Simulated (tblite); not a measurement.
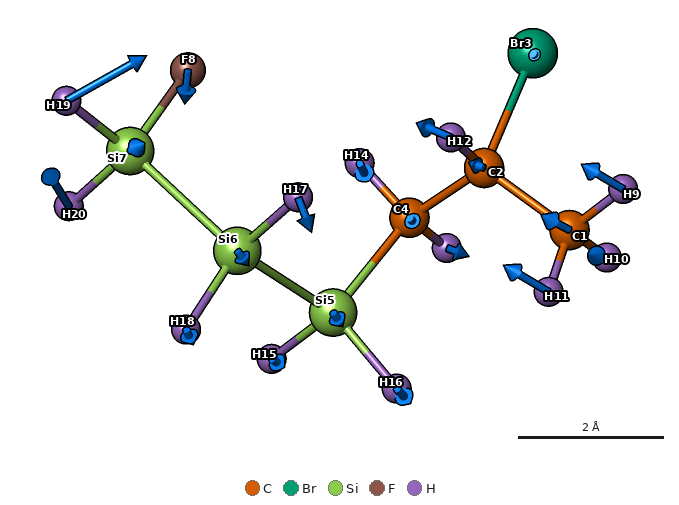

This is a relaxation of C3H12BrFSi3. The starting structure is drawn; blue arrows show the displacements, at their true length. The two geometries are superimposed by the best rigid fit.

A ball-and-stick model, seen at a tilt.

All numbers below come from tblite, GFN2-xTB geometry optimisation, gas phase. 

**Atoms of which element are displaced furthest, and by how much?**

Hydrogen: up to 1.30 Å, against 0.58 Å for carbon.

**What happened in the run?**

An H atom moves most after the best rigid fit: 1.30 Å. Largest moves by element: H 1.30 Å, C 0.58 Å, F 0.56 Å, Si 0.41 Å, Br 0.19 Å. Near-neighbour distances that change, for instance: C–Si 1.855 → 1.916 Å, Si–Si 2.295 → 2.327 Å, H–Si 1.492 → 1.459 Å, C–C 1.534 → 1.508 Å. Bond angles that change, for instance: Si–Si–Si 105.0° → 115.4°, Si–Si–H 110.9° → 117.9°, Si–Si–H 111.0° → 117.1°. Among other motions, groups turn about Si–Si by about 40°. The energy falls by 27.1 kJ/mol in 139 geometry steps.

Cost: the GFN2-xTB geometry optimisation behind this (20 atoms in its input) needed 2.8 s of wall time on one thread of Arm Neoverse N1, with a peak memory of 0.18 GiB. The host was shared with other jobs.
